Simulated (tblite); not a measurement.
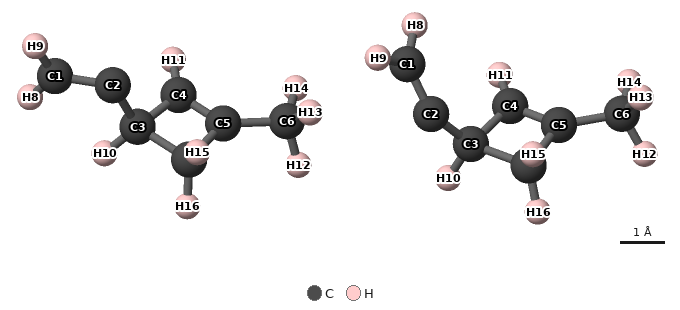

Two geometries of C7H9 (multiplicity 2), drawn at one scale. One is the start of a relaxation, the other its converged end. A ball-and-stick model, seen at a tilt.

The calculation used GFN2-xTB geometry optimisation, gas phase (tblite). 

**Which geometry has the lower energy?**

The right one is the relaxed one. The energy falls by 103.0 kJ/mol in 131 geometry steps. The atom that moves furthest after the best rigid fit is an H atom (1.97 Å). Largest moves by element: H 1.97 Å, C 0.88 Å. Near-neighbour distances that change, for instance: C–C 1.454 → 1.528 Å, C–C 1.489 → 1.562 Å, C–C 1.510 → 1.445 Å, C–C 1.354 → 1.294 Å. Bond angles that change, for instance: C–C–C 113.2° → 143.5°, C–C–C 108.3° → 116.6°, H–C–H 122.0° → 114.0°. Groups turn about C–C by about 100°. Cost: 0.71 s on 1 thread of Arm Neoverse V1, on a shared host.
